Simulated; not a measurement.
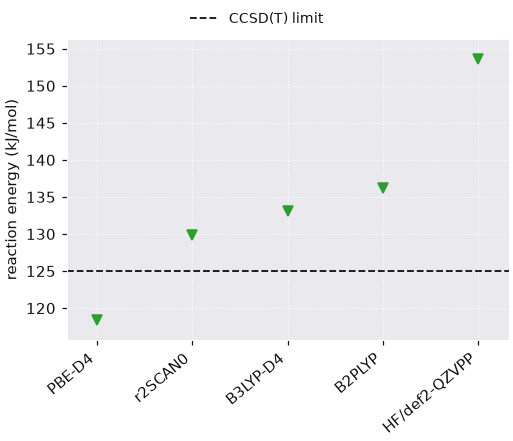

Electronic reaction energy of GeSiH₅F (F[SiH2][GeH3]) + CH₄ (C) → CH₈GeSi (C[SiH2][GeH3]) + HF (F) (SMILES in brackets) at several levels (functionals in def2-TZVPP unless a basis is named), isolated molecules at PBE0-D4 triple-zeta geometries, minima by their frequencies, no zero-point or thermal terms. The line is frozen-core CCSD(T) at the basis limit (MP2 extrapolated from triple and quadruple zeta, plus CCSD(T) less MP2 in a smaller set). B2PLYP holds a correlation term that converges slowly with the basis, so part of the distance to the limit is basis error. No dispersion term is added to r2SCAN0 and B2PLYP.

Question: What do zero-point energy and temperature add?

Answer: Zero-point change −4.0 kJ/mol; at 298.15 K and 1 bar the CCSD(T) limit plus thermal terms gives an enthalpy of reaction of 122.4 and a free energy of 121.3 kJ/mol (harmonic PBE0-D4 modes, ideal gas).

Question: What range do the values span, the line included?

Answer: From 118.5 kJ/mol (PBE-D4) to 153.6 kJ/mol (HF/def2-QZVPP).

Caveats: no scalar relativity up to krypton; outer-core shells are correlated without core-valence functions, which makes the correlated values less sure.
